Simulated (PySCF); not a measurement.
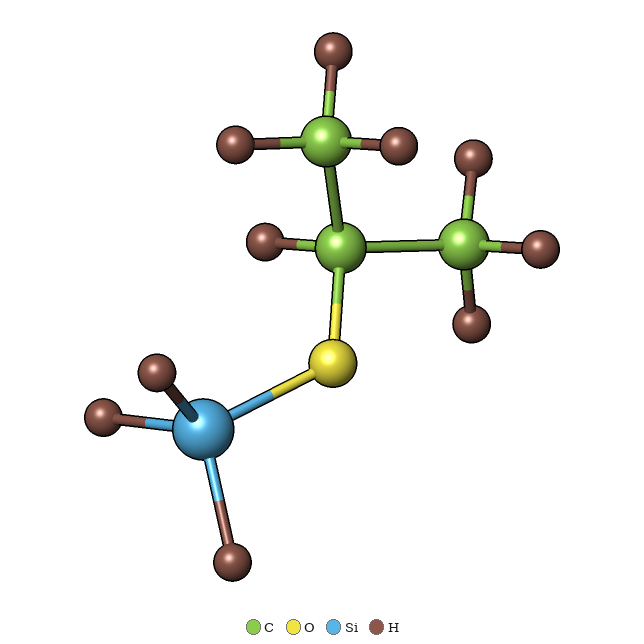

Simulated data, not a measurement (program: PySCF).

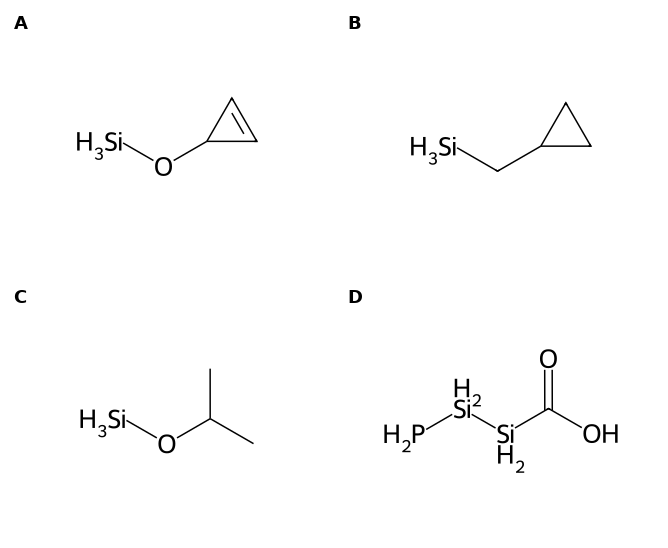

The first picture shows one of the molecules drawn in the second. Which?

Answer. C, `CC(C)O[SiH3]`.

Run times: 4 timed runs behind this (inputs of 11 to 15 atoms) took 24 s to 2.1 min of wall time each, on one thread of Arm Neoverse V2. The hosts were shared, so the times are rough.
